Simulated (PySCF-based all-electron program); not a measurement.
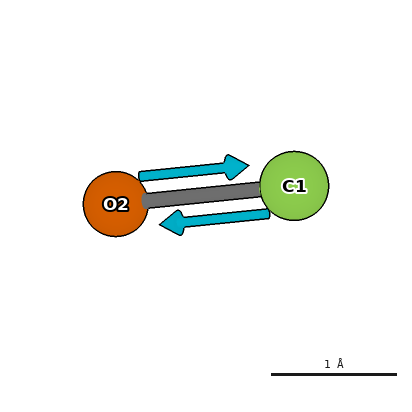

Arrows show the forces on the atoms, 0.08 Å of arrow for 1 eV/Å; forces under a tenth of the largest aren't drawn. Level of theory: PBE, all-electron, scalar-relativistic (spin-free Dirac), large uncontracted Gaussian sets (PySCF-based all-electron program).

Q: Along which bond is the force strongest?

A: C1–O2, now 1.580 Å: the forces pull its atoms together, so a first step downhill shortens it.

List the force components in the frame of the picture (x right, y up, z towards the viewer), in eV/Å.

```csv
atom,Fx,Fy,Fz
C1,−10.97,−1.12,−5.09
O2,10.97,1.12,5.09
```
